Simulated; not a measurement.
# Geometry relaxation, with input and output: Ga32As31 (part 1 of 2)

System: Ga32As31 (defect cell, 63 atoms in the cell).
Method: DFT, PBEsol, PAW, plane waves.

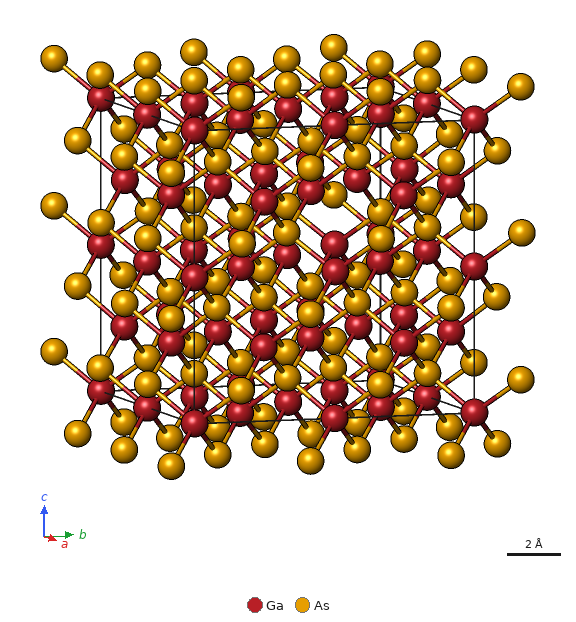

Figure 1. The input geometry (ball-and-stick view of the cell of the calculation, seen slightly off an axis; bonded neighbours outside the cell are drawn too). An atom can appear more than once, as a periodic image. Near neighbours in the periodic cell (some may lie outside the picture): Ga has 4 As at 2.39 to 2.52 Å; Ga has 3 As at 2.38 to 2.51 Å; As has 4 Ga at 2.38 to 2.52 Å.

## Input file
```yaml
crystal:
  lattice:
    - [11.320000, 0.000000, 0.000000]
    - [0.000000, 11.320000, 0.000000]
    - [0.000000, 0.000000, 11.320000]
  atoms:
    - { symbol: Ga, position: [0.000882, 0.000810, 0.001382] }
    - { symbol: Ga, position: [0.001444, 0.999941, 0.499851] }
    - { symbol: Ga, position: [0.000636, 0.501384, 0.000722] }
    - { symbol: Ga, position: [0.000826, 0.503654, 0.501725] }
    - { symbol: Ga, position: [0.501565, 0.998027, 0.999512] }
    - { symbol: Ga, position: [0.501335, 0.998203, 0.497954] }
    - { symbol: Ga, position: [0.502964, 0.501838, 0.001022] }
    - { symbol: Ga, position: [0.496716, 0.500225, 0.501056], spin: 0.25 }
    - { symbol: Ga, position: [0.248569, 0.252146, 0.000861] }
    - { symbol: Ga, position: [0.250050, 0.249108, 0.499951] }
    - { symbol: Ga, position: [0.250524, 0.751769, 0.002426] }
    - { symbol: Ga, position: [0.250492, 0.752112, 0.500532] }
    - { symbol: Ga, position: [0.747930, 0.247709, 0.999961] }
    - { symbol: Ga, position: [0.750605, 0.250194, 0.497814] }
    - { symbol: Ga, position: [0.750164, 0.750178, 0.001904] }
    - { symbol: Ga, position: [0.748506, 0.747507, 0.500131], spin: 0.25 }
    - { symbol: Ga, position: [0.251063, 0.000196, 0.248879] }
    - { symbol: Ga, position: [0.249712, 0.002641, 0.748224] }
    - { symbol: Ga, position: [0.250985, 0.499561, 0.252262] }
    - { symbol: Ga, position: [0.251057, 0.499969, 0.750469] }
    - { symbol: Ga, position: [0.750231, 0.001162, 0.249292] }
    - { symbol: Ga, position: [0.751057, 0.000590, 0.752646] }
    - { symbol: Ga, position: [0.751140, 0.498330, 0.247759] }
    - { symbol: Ga, position: [0.748467, 0.500712, 0.747731], spin: 0.25 }
    - { symbol: Ga, position: [0.998324, 0.248480, 0.251838] }
    - { symbol: Ga, position: [0.999542, 0.250320, 0.748607] }
    - { symbol: Ga, position: [0.000986, 0.749441, 0.248851] }
    - { symbol: Ga, position: [0.997820, 0.749129, 0.751797] }
    - { symbol: Ga, position: [0.500098, 0.251166, 0.249961] }
    - { symbol: Ga, position: [0.500396, 0.251582, 0.750307] }
    - { symbol: Ga, position: [0.503230, 0.753107, 0.250893] }
    - { symbol: Ga, position: [0.497789, 0.749489, 0.752047], spin: 0.25 }
    - { symbol: As, position: [0.124621, 0.125461, 0.122449] }
    - { symbol: As, position: [0.124304, 0.129226, 0.623479] }
    - { symbol: As, position: [0.125380, 0.622989, 0.123988] }
    - { symbol: As, position: [0.124864, 0.625778, 0.621917] }
    - { symbol: As, position: [0.623466, 0.125506, 0.124500] }
    - { symbol: As, position: [0.625452, 0.124286, 0.621787] }
    - { symbol: As, position: [0.622376, 0.623284, 0.125930] }
    - { symbol: As, position: [0.373503, 0.375098, 0.124768] }
    - { symbol: As, position: [0.379600, 0.374492, 0.624550] }
    - { symbol: As, position: [0.374686, 0.872625, 0.125438] }
    - { symbol: As, position: [0.372599, 0.876557, 0.620797] }
    - { symbol: As, position: [0.878034, 0.374108, 0.129190] }
    - { symbol: As, position: [0.876000, 0.371561, 0.624844] }
    - { symbol: As, position: [0.875098, 0.875226, 0.125912] }
    - { symbol: As, position: [0.877102, 0.874542, 0.623779] }
    - { symbol: As, position: [0.373836, 0.124076, 0.377025] }
    - { symbol: As, position: [0.370667, 0.122902, 0.876685] }
    - { symbol: As, position: [0.376284, 0.623323, 0.376868] }
    - { symbol: As, position: [0.378659, 0.625833, 0.872921] }
    - { symbol: As, position: [0.873147, 0.122889, 0.377633] }
    - { symbol: As, position: [0.874774, 0.125419, 0.876111] }
    - { symbol: As, position: [0.874747, 0.624953, 0.376423] }
    - { symbol: As, position: [0.876323, 0.623808, 0.875394] }
    - { symbol: As, position: [0.124285, 0.373896, 0.374214] }
    - { symbol: As, position: [0.124235, 0.374043, 0.873154] }
    - { symbol: As, position: [0.124025, 0.876056, 0.377346] }
    - { symbol: As, position: [0.127936, 0.874973, 0.874302] }
    - { symbol: As, position: [0.624167, 0.374717, 0.375134] }
    - { symbol: As, position: [0.626042, 0.377526, 0.874235] }
    - { symbol: As, position: [0.625959, 0.876319, 0.373709] }
    - { symbol: As, position: [0.626355, 0.874827, 0.873950] }
  symmetry: { detect: false }
kpoints:
  mp_grid: { grid: [1, 1, 1], shift: [0.25, 0.25, 0.25] }
hamiltonian:
  xc: pbesol
magnetization:
  spin_polarized: true
scf:
  occupations: { method: fermi_dirac, width: 0.01 }
relax:
  f_tol: 0.03
  max_steps: 80
  escape_saddle: false
  adjacent_minimum: "off"
output:
  forces: true
  eigenvalues: true
  populations: true
```

Command:
```bash
dft run in.yaml --threads 4 --pin off --max-ram 61750MiB --runs-dir r --events-out ev --progress --plain --backend cuda --devices 0, --max-vram 37GiB
```

## What the program printed
```
Pseudopotentials: kind: paw
Functional definition: PBEsol
  exchange = pbesol_x
  correlation = pbesol_c
Crystal: 63 atoms, lattice volume = 1450.572 Å³
Basis set: ecut = 420 eV, 28353 PW (Γ), exchange–correlation on 160×160×160 points (8 copies of the dense FFT grid, shifted against one another)
Bands: 530, of which v1, the nominal top of the filled ones, is band 441 counted from 1 (440 counted from 0)
Symmetry: 1 space group operations
k-points: 1
Non-local potential: Ga, projectors of the file, l = 0: 2, l = 1: 2, l = 2: 3, l = 3: 1
Non-local potential: As, projectors of the file, l = 0: 2, l = 1: 2, l = 2: 3, l = 3: 1
PAW form: soft (Blöchl's): semilocal exchange-correlation on the pseudo side does not see the compensation charge
PAW frozen core: Ga, regenerated for the run's functional, and the local potential with it (the file was generated under x = pbe(κ = 0.804, μ = 0.2195149727645171), c = pbe(β = 0.06672455060314922))
PAW frozen core: As, regenerated for the run's functional, and the local potential with it (the file was generated under x = pbe(κ = 0.804, μ = 0.2195149727645171), c = pbe(β = 0.06672455060314922))
PAW one-centre angular grid: Ga, 590 points (default); XC on 64 Gauss nodes
PAW one-centre angular grid: As, 590 points (default); XC on 64 Gauss nodes
Initial density: superposition of atomic densities (chi_scale 0.1, normalization cell)
Starting moments: Σ|m| = 1 μB on 4 of 63 sites
Initial wavefunctions: pseudopotential atomic-orbital guess
Functional: x = pbesol(κ = 0.804, μ = 0.12345679012345678), c = pbesol(β = 0.046)
iter 1 solved again at ethr=2.29e-3 eV; its pass at ethr=3.10e-3 eV (dr2=2.01e1 eV) is discarded
SCF iter   1: F=—  HF=-269007.623366 eV  |F-HF|=—  |Δ(HF+E_count)|=         —  Δρ=1.88e-2 (↑1.87e-2 ↓1.88e-2)  dr2=2.01e1  dr2_m=5.20e-1  M=0.626 μB ∫|m|=0.673 μB  β_m=0.30  ethr=2.29e-3  ⟨swp⟩=1.0  Hψ=5294  notcnv=0
preconditioner: auto → Resta (q_TF=auto, 2.511 Å⁻¹)  ε∞=3.8  [insulator: Δε(μ)=0.029 eV  Ē_g=13.959 eV  σ=0.010 eV  W_gap=0.63  n_scr=388 (ndim 8)  ℏωp=23.3 eV  f_vac=0.006  D(μ)=30.39/eV (n_scr^D=178)  ε∞_Penn≈3.8]
spin=Collinear: Resta preconditioning applied to the charge; magnetization (m = ρ↑ − ρ↓) channel mixes plain (no charge-response kernel on spin).
SCF iter   2: F=—  HF=-269004.621912 eV  |F-HF|=—  |Δ(HF+E_count)|=    3.00e0  Δρ=1.40e-2 (↑1.35e-2 ↓1.40e-2)  dr2=9.57e0  dr2_m=2.74e-1  M=0.932 μB ∫|m|=0.990 μB  β_m=0.30  ethr=2.29e-3  ⟨swp⟩=2.0  Hψ=1238  notcnv=0
SCF iter   3: F=—  HF=-269002.572061 eV  |F-HF|=—  |Δ(HF+E_count)|=    2.05e0  Δρ=5.13e-3 (↑4.64e-3 ↓5.13e-3)  dr2=7.70e-1  dr2_m=1.41e-1  M=0.996 μB ∫|m|=1.065 μB  β_m=0.30  ethr=1.09e-3  ⟨swp⟩=3.0  Hψ=1384  notcnv=0  defer=164
SCF iter   4: F=—  HF=-269002.499733 eV  |F-HF|=—  |Δ(HF+E_count)|=   7.23e-2  Δρ=2.82e-3 (↑2.82e-3 ↓2.56e-3)  dr2=1.13e-1  dr2_m=7.22e-2  M=1.000 μB ∫|m|=1.080 μB  β_m=0.30  ethr=8.74e-5  ⟨swp⟩=2.0  Hψ=1482  notcnv=0  defer=164
SCF iter   5: F=—  HF=-269002.513833 eV  |F-HF|=—  |Δ(HF+E_count)|=   1.41e-2  Δρ=1.83e-3 (↑1.83e-3 ↓1.77e-3)  dr2=3.06e-2  dr2_m=3.71e-2  M=1.000 μB ∫|m|=1.092 μB  β_m=0.30  ethr=1.28e-5  ⟨swp⟩=2.0  Hψ=1152  notcnv=0  defer=164
SCF iter   6: F=—  HF=-269002.530259 eV  |F-HF|=—  |Δ(HF+E_count)|=   1.64e-2  Δρ=1.29e-3 (↑1.20e-3 ↓1.29e-3)  dr2=6.46e-3  dr2_m=1.92e-2  M=1.000 μB ∫|m|=1.102 μB  β_m=0.30  ethr=3.47e-6  ⟨swp⟩=2.5  Hψ=1483  notcnv=0  defer=164
SCF iter   7: F=—  HF=-269002.534506 eV  |F-HF|=—  |Δ(HF+E_count)|=   4.25e-3  Δρ=8.90e-4 (↑8.90e-4 ↓8.59e-4)  dr2=9.94e-4  dr2_m=9.92e-3  M=1.000 μB ∫|m|=1.110 μB  β_m=0.30  ethr=7.33e-7  ⟨swp⟩=2.0  Hψ=1846  notcnv=0  defer=164
Mixer restart at iter 7: flushing history
spin-set hold released at iteration 7 (site moments contracting): the magnetisation degrees of freedom join the quasi-Newton model from the next iteration; the mixer history was flushed
SCF iter   8: F=—  HF=-269002.537187 eV  |F-HF|=—  |Δ(HF+E_count)|=   2.68e-3  Δρ=6.40e-4 (↑6.40e-4 ↓6.23e-4)  dr2=5.49e-4  dr2_m=5.16e-3  M=1.000 μB ∫|m|=1.116 μB  β_m=0.65  ethr=1.13e-7  ⟨swp⟩=2.0  Hψ=1158  notcnv=0  defer=164
SCF iter   9: F=—  HF=-269002.541321 eV  |F-HF|=—  |Δ(HF+E_count)|=   4.13e-3  Δρ=5.11e-5 (↑5.03e-5 ↓5.11e-5)  dr2=6.16e-5  dr2_m=2.31e-5  M=1.000 μB ∫|m|=1.136 μB  β_m=0.64  ethr=6.23e-8  ⟨swp⟩=3.0  Hψ=1740  notcnv=0  defer=164
SCF iter  10: F=—  HF=-269002.541395 eV  |F-HF|=—  |Δ(HF+E_count)|=   7.37e-5  Δρ=2.67e-5 (↑2.55e-5 ↓2.67e-5)  dr2=1.87e-5  dr2_m=6.48e-6  M=1.000 μB ∫|m|=1.137 μB  β_m=0.82  ethr=2.55e-9  ⟨swp⟩=10.0  Hψ=5736  notcnv=0
SCF iter  11: F=—  HF=-269002.541433 eV  |F-HF|=—  |Δ(HF+E_count)|=   3.86e-5  Δρ=7.71e-6 (↑7.41e-6 ↓7.71e-6)  dr2=2.97e-6  dr2_m=2.95e-7  M=1.000 μB ∫|m|=1.137 μB  β_m=0.84  ethr=2.12e-9  ⟨swp⟩=5.5  Hψ=3921  notcnv=0
SCF iter  12: F=-269002.541435 eV  HF=-269002.541436 eV  |F-HF|=1.34e-6  |Δ(HF+E_count)|=   3.05e-6  Δρ=3.32e-6 (↑3.32e-6 ↓3.22e-6)  dr2=8.64e-7  dr2_m=2.42e-9  M=1.000 μB ∫|m|=1.138 μB  ethr=3.37e-10  ⟨swp⟩=4.0  Hψ=3280  notcnv=0
SCF 1 converged in 12 iterations: F = -269002.541435 eV  dr2 = 8.64e-7
  greatest PAW one-centre occupation: 0.999 electrons in one spin orbital (limit 2), on the As atom at site 40 (counted from 0), in its partial waves of l = 2
relax step   1: F+E_penalty+E_count = -269002.54143496 eV  Δ(F+E_penalty+E_count) = +0.000e0 eV  max|allowed force component| = 8.141e-1 eV/Å  Δτ_max = 0.0000 Å  (12 SCF iters, dr2 threshold 2.25e-5 eV, accepted)
Initial density: handed on by an earlier stage of this run
Starting moments: Σ|m| = 1 μB on 4 of 63 sites; this step starts from the density that it was given
Initial wavefunctions: those handed on with the density
iter 1 solved again at ethr=2.06e-5 eV; its pass at ethr=3.10e-3 eV (dr2=1.81e-1 eV) is discarded
SCF iter   1: F=—  HF=-269003.024296 eV  |F-HF|=—  |Δ(HF+E_count)|=         —  Δρ=5.52e-3 (↑2.88e-3 ↓5.52e-3)  dr2=1.83e-1  dr2_m=1.76e-1  M=1.000 μB ∫|m|=1.155 μB  β_m=0.30  ethr=2.06e-5  ⟨swp⟩=2.0  Hψ=3290  notcnv=0  defer=164
preconditioner: auto → Resta (q_TF=auto, 2.511 Å⁻¹)  ε∞=3.6  [insulator: Δε(μ)=0.305 eV  Ē_g=14.373 eV  σ=0.010 eV  W_gap=1.00  n_scr=388 (ndim 8)  ℏωp=23.3 eV  f_vac=0.068  D(μ)=0.00/eV (n_scr^D=0)  ε∞_Penn≈3.6]
spin=Collinear: Resta preconditioning applied to the charge; magnetization (m = ρ↑ − ρ↓) channel mixes plain (no charge-response kernel on spin).
SCF iter   2: F=—  HF=-269003.066249 eV  |F-HF|=—  |Δ(HF+E_count)|=   4.20e-2  Δρ=3.88e-3 (↑2.07e-3 ↓3.88e-3)  dr2=8.52e-2  dr2_m=8.75e-2  M=1.000 μB ∫|m|=1.150 μB  β_m=0.65  ethr=2.06e-5  ⟨swp⟩=2.0  Hψ=916  notcnv=0  defer=164
SCF iter   3: F=—  HF=-269003.114216 eV  |F-HF|=—  |Δ(HF+E_count)|=   4.80e-2  Δρ=2.64e-4 (↑2.24e-4 ↓2.64e-4)  dr2=6.46e-3  dr2_m=1.96e-4  M=1.000 μB ∫|m|=1.142 μB  β_m=0.59  ethr=9.67e-6  ⟨swp⟩=3.0  Hψ=1497  notcnv=0  defer=164
SCF iter   4: F=—  HF=-269003.112033 eV  |F-HF|=—  |Δ(HF+E_count)|=   2.18e-3  Δρ=9.51e-5 (↑8.86e-5 ↓9.51e-5)  dr2=4.48e-4  dr2_m=1.16e-5  M=1.000 μB ∫|m|=1.143 μB  β_m=0.72  ethr=7.33e-7  ⟨swp⟩=2.0  Hψ=1730  notcnv=0  defer=164
SCF iter   5: F=—  HF=-269003.112109 eV  |F-HF|=—  |Δ(HF+E_count)|=   7.68e-5  Δρ=2.97e-5 (↑2.95e-5 ↓2.97e-5)  dr2=6.09e-5  dr2_m=1.15e-6  M=1.000 μB ∫|m|=1.143 μB  β_m=0.69  ethr=5.08e-8  ⟨swp⟩=2.0  Hψ=1631  notcnv=0  defer=164
SCF iter   6: F=-269003.112110 eV  HF=-269003.112109 eV  |F-HF|=6.40e-7  |Δ(HF+E_count)|=   2.59e-8  Δρ=1.04e-5 (↑9.94e-6 ↓1.04e-5)  dr2=7.95e-6  dr2_m=1.13e-7  M=1.000 μB ∫|m|=1.143 μB  ethr=4.70e-9  ⟨swp⟩=10.0  Hψ=4179  notcnv=0
SCF 2 converged in 6 iterations: F = -269003.112110 eV  dr2 = 7.95e-6
relax step   2: F+E_penalty+E_count = -269003.11211009 eV  Δ(F+E_penalty+E_count) = -5.707e-1 eV  max|allowed force component| = 2.821e-1 eV/Å  Δτ_max = 0.1947 Å  (6 SCF iters, dr2 threshold 4.14e-5 eV, accepted)
SCF iter   1: F=—  HF=-269003.158304 eV  |F-HF|=—  |Δ(HF+E_count)|=         —  Δρ=1.93e-3 (↑1.04e-3 ↓1.93e-3)  dr2=1.57e-2  dr2_m=2.24e-2  M=1.000 μB ∫|m|=1.146 μB  β_m=0.30  ethr=2.01e-5  ⟨swp⟩=5.5  Hψ=2030  notcnv=0  defer=164
preconditioner: auto → Resta (q_TF=auto, 2.511 Å⁻¹)  ε∞=3.6  [insulator: Δε(μ)=0.289 eV  Ē_g=14.364 eV  σ=0.010 eV  W_gap=1.00  n_scr=388 (ndim 8)  ℏωp=23.3 eV  f_vac=0.067  D(μ)=0.00/eV (n_scr^D=0)  ε∞_Penn≈3.6]
spin=Collinear: Resta preconditioning applied to the charge; magnetization (m = ρ↑ − ρ↓) channel mixes plain (no charge-response kernel on spin).
SCF iter   2: F=—  HF=-269003.163030 eV  |F-HF|=—  |Δ(HF+E_count)|=   4.73e-3  Δρ=1.36e-3 (↑7.45e-4 ↓1.36e-3)  dr2=7.65e-3  dr2_m=1.11e-2  M=1.000 μB ∫|m|=1.145 μB  β_m=0.65  ethr=1.78e-6  ⟨swp⟩=2.0  Hψ=1354  notcnv=0  defer=164
SCF iter   3: F=—  HF=-269003.171473 eV  |F-HF|=—  |Δ(HF+E_count)|=   8.44e-3  Δρ=5.90e-5 (↑5.90e-5 ↓5.58e-5)  dr2=2.97e-4  dr2_m=6.96e-6  M=1.000 μB ∫|m|=1.144 μB  β_m=0.63  ethr=8.69e-7  ⟨swp⟩=2.0  Hψ=1482  notcnv=0  defer=164
SCF iter   4: F=—  HF=-269003.172079 eV  |F-HF|=—  |Δ(HF+E_count)|=   6.07e-4  Δρ=2.82e-5 (↑2.67e-5 ↓2.82e-5)  dr2=4.51e-5  dr2_m=9.06e-7  M=1.000 μB ∫|m|=1.144 μB  β_m=0.72  ethr=3.38e-8  ⟨swp⟩=2.0  Hψ=1769  notcnv=0  defer=164
SCF iter   5: F=—  HF=-269003.172082 eV  |F-HF|=—  |Δ(HF+E_count)|=   2.96e-6  Δρ=9.44e-6 (↑9.28e-6 ↓9.44e-6)  dr2=6.67e-6  dr2_m=9.49e-8  M=1.000 μB ∫|m|=1.144 μB  β_m=0.71  ethr=5.12e-9  ⟨swp⟩=2.0  Hψ=1467  notcnv=0  defer=164
SCF iter   6: F=-269003.172082 eV  HF=-269003.172083 eV  |F-HF|=9.13e-8  |Δ(HF+E_count)|=   2.86e-7  Δρ=3.30e-6 (↑3.30e-6 ↓3.29e-6)  dr2=9.23e-7  dr2_m=8.67e-9  M=1.000 μB ∫|m|=1.144 μB  ethr=5.65e-10  ⟨swp⟩=9.5  Hψ=4200  notcnv=0
SCF 3 converged in 6 iterations: F = -269003.172082 eV  dr2 = 9.23e-7
relax step   3: F+E_penalty+E_count = -269003.17208248 eV  Δ(F+E_penalty+E_count) = -5.997e-2 eV  max|allowed force component| = 4.351e-2 eV/Å  Δτ_max = 0.0824 Å  (6 SCF iters, dr2 threshold 4.97e-6 eV, accepted)
SCF iter   1: F=—  HF=-269003.171744 eV  |F-HF|=—  |Δ(HF+E_count)|=         —  Δρ=7.13e-4 (↑3.88e-4 ↓7.13e-4)  dr2=2.16e-3  dr2_m=3.13e-3  M=1.000 μB ∫|m|=1.145 μB  β_m=0.30  ethr=2.50e-6  ⟨swp⟩=3.0  Hψ=1844  notcnv=0  defer=164
preconditioner: auto → Resta (q_TF=auto, 2.511 Å⁻¹)  ε∞=3.6  [insulator: Δε(μ)=0.279 eV  Ē_g=14.356 eV  σ=0.010 eV  W_gap=1.00  n_scr=388 (ndim 8)  ℏωp=23.3 eV  f_vac=0.067  D(μ)=0.00/eV (n_scr^D=0)  ε∞_Penn≈3.6]
spin=Collinear: Resta preconditioning applied to the charge; magnetization (m = ρ↑ − ρ↓) channel mixes plain (no charge-response kernel on spin).
SCF iter   2: F=—  HF=-269003.172597 eV  |F-HF|=—  |Δ(HF+E_count)|=   8.53e-4  Δρ=5.02e-4 (↑2.79e-4 ↓5.02e-4)  dr2=1.08e-3  dr2_m=1.55e-3  M=1.000 μB ∫|m|=1.145 μB  β_m=0.65  ethr=2.45e-7  ⟨swp⟩=1.5  Hψ=1349  notcnv=0  defer=164
SCF iter   3: F=—  HF=-269003.175295 eV  |F-HF|=—  |Δ(HF+E_count)|=   2.70e-3  Δρ=1.90e-5 (↑1.90e-5 ↓1.75e-5)  dr2=3.18e-5  dr2_m=5.84e-7  M=1.000 μB ∫|m|=1.145 μB  β_m=0.64  ethr=1.22e-7  ⟨swp⟩=2.0  Hψ=1444  notcnv=0  defer=164
SCF iter   4: F=—  HF=-269003.175906 eV  |F-HF|=—  |Δ(HF+E_count)|=   6.10e-4  Δρ=9.24e-6 (↑8.43e-6 ↓9.24e-6)  dr2=4.39e-6  dr2_m=1.72e-7  M=1.000 μB ∫|m|=1.145 μB  β_m=0.74  ethr=3.61e-9  ⟨swp⟩=2.0  Hψ=1777  notcnv=0  defer=164
SCF iter   5: F=—  HF=-269003.175906 eV  |F-HF|=—  |Δ(HF+E_count)|=   4.99e-7  Δρ=3.24e-6 (↑3.19e-6 ↓3.24e-6)  dr2=5.43e-7  dr2_m=1.32e-8  M=1.000 μB ∫|m|=1.145 μB  β_m=0.72  ethr=4.99e-10  ⟨swp⟩=2.0  Hψ=1717  notcnv=0  defer=164
SCF iter   6: F=-269003.175906 eV  HF=-269003.175906 eV  |F-HF|=2.43e-8  |Δ(HF+E_count)|=   1.46e-9  Δρ=1.02e-6 (↑1.00e-6 ↓1.02e-6)  dr2=7.76e-8  dr2_m=7.86e-10  M=1.000 μB ∫|m|=1.145 μB  ethr=1.14e-11  ⟨swp⟩=9.5  Hψ=4652  notcnv=0
SCF 4 converged in 6 iterations: F = -269003.175906 eV  dr2 = 7.76e-8
relax step   4: F+E_penalty+E_count = -269003.17590621 eV  Δ(F+E_penalty+E_count) = -3.824e-3 eV  max|allowed force component| = 1.211e-2 eV/Å  Δτ_max = 0.0319 Å  (6 SCF iters, accepted)
```

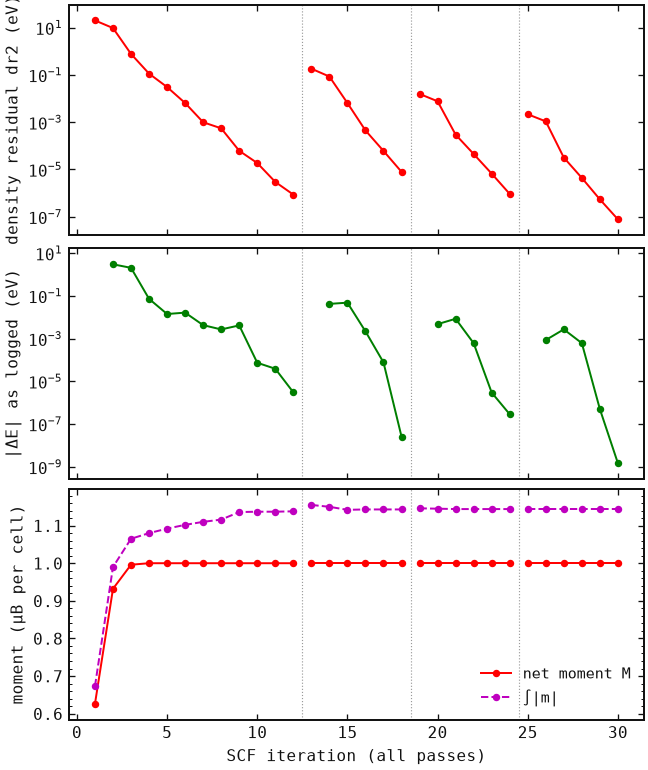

Figure 2. Convergence of the self-consistent field: density residual dr2, size of the energy change and magnetic moment against the SCF iteration. The dotted lines part the SCF passes of the relaxation: geometry steps, rejected trials and re-solves on a re-selected basis. The passes take 12, 6, 6 and 6 iterations. The net moment goes from 0.6 to 1.0 μB per cell.

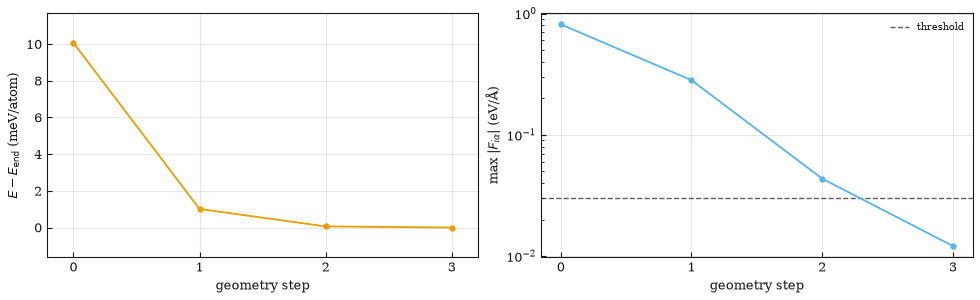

Figure 3. Progress of the relaxation, step by step (the first geometry is step 0 here and step 1 in the log).

Time and hardware: the PBEsol relaxation behind this (63 atoms in its input) took 19 s of wall time on one NVIDIA H100 GPU, with 4 threads of AMD EPYC 7R13. The host was shared, and the program was a development build.
